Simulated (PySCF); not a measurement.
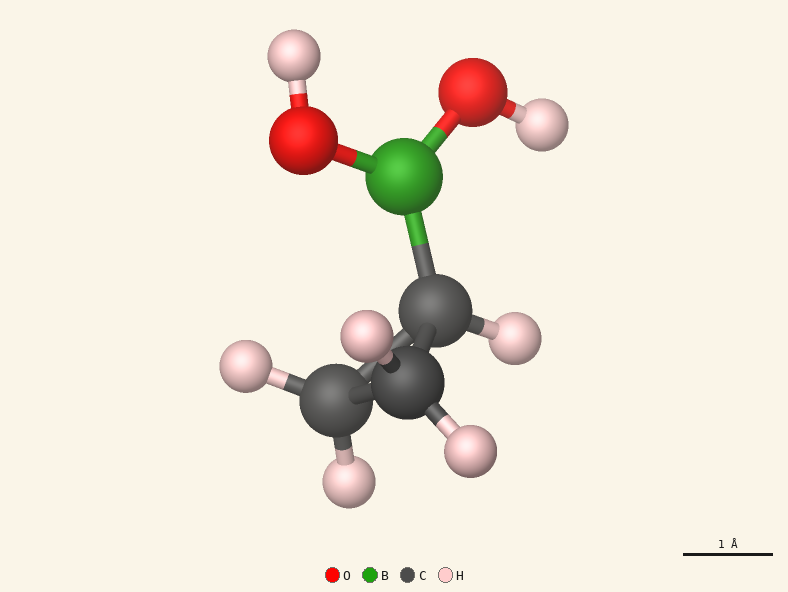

The geometry was computed by an optimisation with PBE0-D3(BJ)/def2-SVP. No frequency run is at hand to confirm it as a minimum.

What does the picture show?

The molecule is C₃H₇BO₂. SMILES: `OB(O)C1CC1`. Independent rings (smallest set): 1 of 3 members. Coordination, clear cases only: 2 O bent; 1 B trigonal planar.

The parts below concern this one geometry. Atoms keep their numbers from picture to picture.

## Geometry

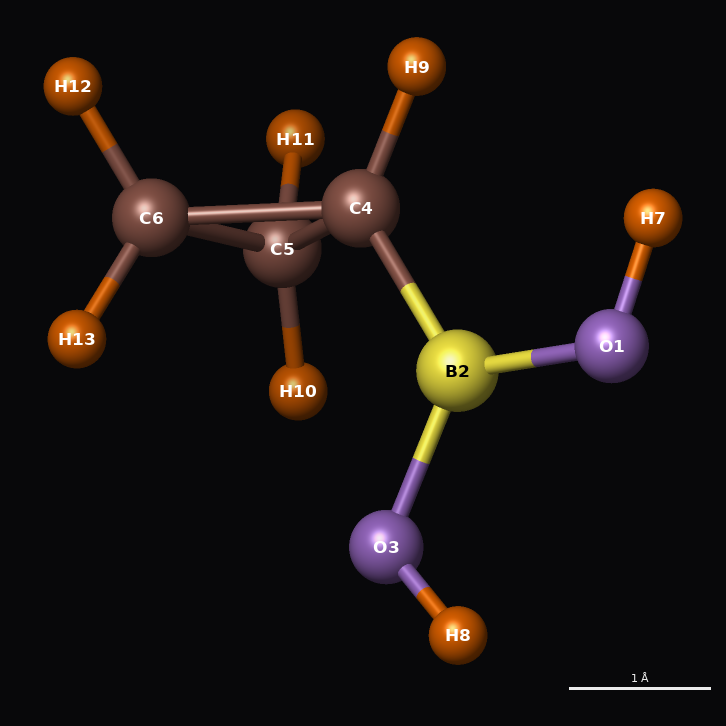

No frequency run is at hand to confirm it as a minimum.

Which atoms are bonded, and how long are the bonds?

```
  bond  length (Å)   order
 O1–B2       1.369  single
 O1–H7       0.961  single
 B2–O3       1.362  single
 B2–C4       1.560  single
 O3–H8       0.963  single
 C4–C5       1.517  single
 C4–C6       1.516  single
 C4–H9       1.096  single
 C5–C6       1.485  single
C5–H10       1.093  single
C5–H11       1.093  single
C6–H12       1.093  single
C6–H13       1.093  single
```

## Polarisability

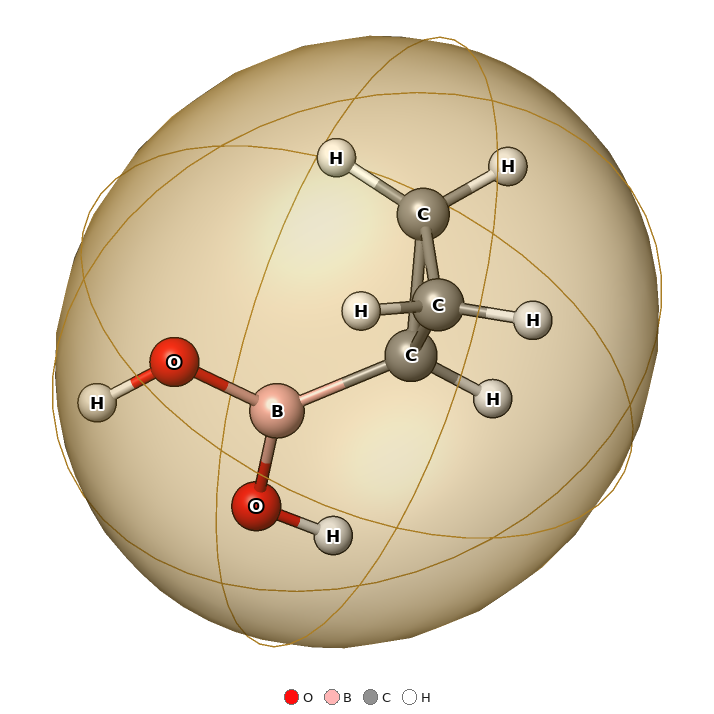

The ellipsoid shows the static dipole polarisability: its half-axes are proportional to the principal values. No frequency run is at hand to confirm it as a minimum. Level of theory: CAM-B3LYP/def2-SVPD in acetone (IEF-PCM) (PySCF 2.14.0).

> Give the principal values, the mean and the anisotropy.

Principal values 64.7, 70.2, 78.8 bohr³; mean 71.2 bohr³ (10.56 Å³); anisotropy 12.3 bohr³, so the longest axis is 1.22 times the shortest.

## NMR shielding

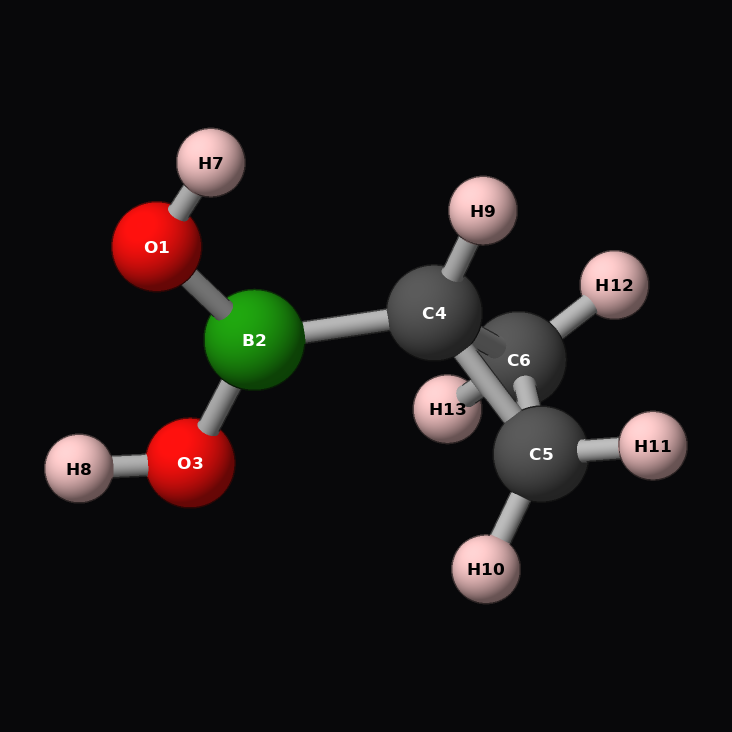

No frequency run is at hand to confirm it as a minimum. Level of theory: GIAO PBE0/pcSseg-1 NMR shielding, non-relativistic, IEF-PCM acetone (PySCF 2.14.0). Principal shieldings σ11 ≤ σ22 ≤ σ33, span Ω = σ33 − σ11, skew κ = 3(σiso − σ22)/Ω.

Give the shielding tensors of the B atoms.

```json
{"atom": "B2", "σ11": "41.8", "σ22": "72.1", "σ33": "92.3", "σiso": "68.7", "Ω": "50.5", "κ": "−0.20"}
```

Shieldings and span in ppm.

## Charges

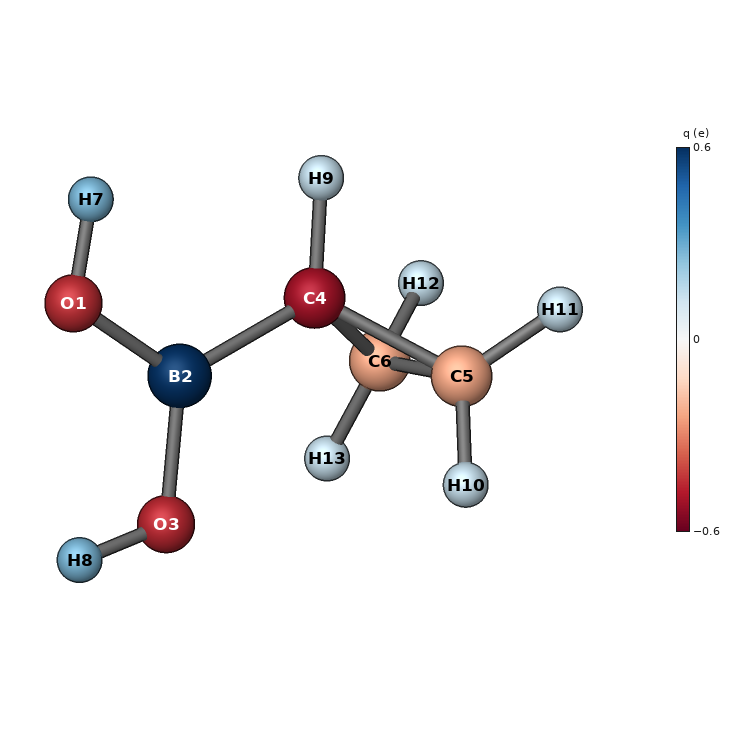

Atoms are coloured by their Mulliken charges. No frequency run is at hand to confirm it as a minimum. Properties computed with PBE0/pcSseg-1 in acetone (IEF-PCM) (PySCF 2.14.0).

List the Mulliken charges.

```csv
atom,value (e)
O1,−0.44
B2,0.59
O3,−0.45
C4,−0.49
C5,−0.23
C6,−0.23
H7,0.27
H8,0.27
H9,0.14
H10,0.14
H11,0.14
H12,0.14
H13,0.14
```

Mulliken values depend strongly on the basis set and can even reverse the polarity of a bond.

Wall-clock times with 13 atoms in the input: PBE0/pcSseg-1 NMR shielding, 23 s; TDDFT CAM-B3LYP/def2-SVPD, 43 s; PBE0-D3(BJ)/def2-SVP geometry optimisation, 57 s. They ran on one thread of Arm Neoverse N1. The times give a sense of scale, and aren't a controlled comparison. The hosts were shared, so the times are rough.
